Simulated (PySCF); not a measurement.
## Core-level calculation, with input and output: C₄H₅ClSi

C₄H₅ClSi, SMILES ClC1=C[SiH2]C=C1, computed with delta-SCF UKS HF, pcX-2 on the ionised atom, pcseg-1 elsewhere, spin-free X2C (PySCF 2.14.0).

Figures and captions count atoms from 1; the log counts them from 0 in places.

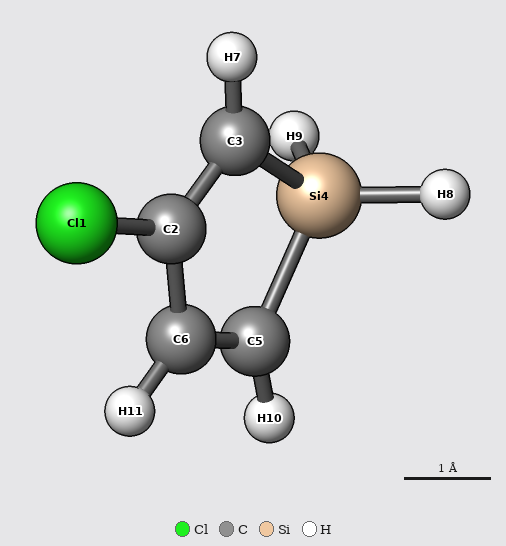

**Figure 1.** The structure (ball-and-stick view, seen at a tilt; atoms are numbered from 1 in the order of the input).

**Key numbers**

```tsv
quantity	value
outcome	converged
hardware	1 CPU thread, shared host
wall time	52 s
peak memory	0.54 GiB
```

**Remarks**

The core-hole state is spin-contaminated.

**The input**
```
{"job": {"kind": "xps", "xc": "HF"}, "charge": 0, "multiplicity": 1}
Cl     1.286349    -0.009918    -0.109304
C     -0.432927    -0.138426    -0.255674
C     -1.111485    -1.302139    -0.265409
Si    -2.912565    -0.834225    -0.451475
C     -2.530102     1.002636    -0.498047
C     -1.194869     1.128483    -0.379275
H     -0.617118    -2.270161    -0.183344
H     -3.766326    -1.236292     0.707231
H     -3.541273    -1.350663    -1.704904
H     -3.189817     1.867392    -0.591326
H     -0.649491     2.077241    -0.366657
```

The first line tells a small driver script what to run in PySCF; the rest is the geometry in Å.

Launch command:
```bash
OMP_NUM_THREADS=1 python <driver script> task.json out
```

**What the program printed**
```
ground state, core basis on atom 0 (Cl), 159 functions
  cycle   1  E = -904.65194963  |g| = 5.01e-01
  cycle   2  E = -904.72591907  |g| = 2.95e-01
  cycle   3  E = -904.74664000  |g| = 7.87e-02
  cycle   4  E = -904.74929880  |g| = 2.08e-02
  cycle   5  E = -904.74945324  |g| = 6.33e-03
  cycle   6  E = -904.74947964  |g| = 2.18e-03
  cycle   7  E = -904.74948361  |g| = 6.95e-04
  cycle   8  E = -904.74948401  |g| = 2.50e-04
  E(ground) = -904.74948401 Eh
hole in Cl 1s of atom 0
  cycle   1  E = -799.53026915  |g| = 5.42e+00
  cycle   2  E = -800.62046037  |g| = 1.16e+00
[... 127 cycles left out ...]
  cycle   8  E = -893.88115409  |g| = 1.43e-02
  cycle   9  E = -893.88286427  |g| = 1.24e-02
  cycle  10  E = -893.88444931  |g| = 1.14e-02
  cycle  11  E = -893.88523571  |g| = 1.09e-02
  cycle  12  E = -893.88602749  |g| = 1.03e-02
  cycle  13  E = -893.88794276  |g| = 6.84e-03
  cycle  14  E = -893.88834068  |g| = 3.33e-03
  cycle  15  E = -893.88827005  |g| = 3.48e-03
  cycle  16  E = -893.88838670  |g| = 8.15e-04
  cycle  17  E = -893.88838950  |g| = 4.57e-04
  E(ion) = -893.88838950 Eh   <S^2> = 1.3807   hole on atom = 1.000   binding energy = 290.589 eV
```

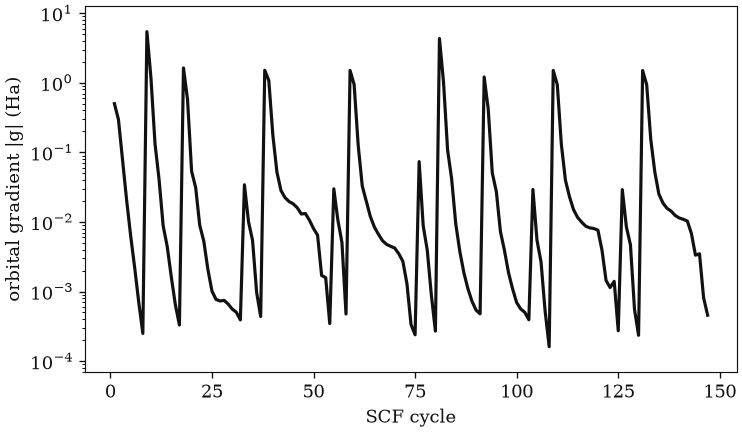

**Figure 2.** Convergence of the self-consistent field: orbital gradient |g| against the SCF cycle. All cycles printed in the log are drawn one after another.

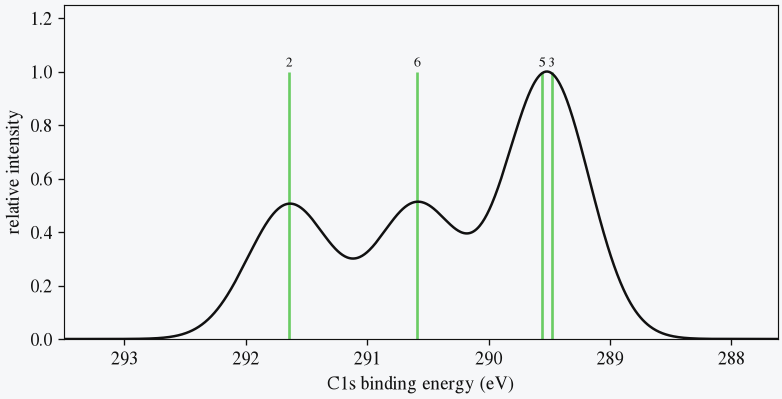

**Figure 3.** C1s binding energies by ΔSCF of the atoms computed, labelled by atom number, with a Gaussian envelope of 0.8 eV full width. They run from 289.48 eV (atom 3) to 291.64 eV (atom 2).

Hardware used: one thread of Arm Neoverse V1. The machine was shared with other jobs.
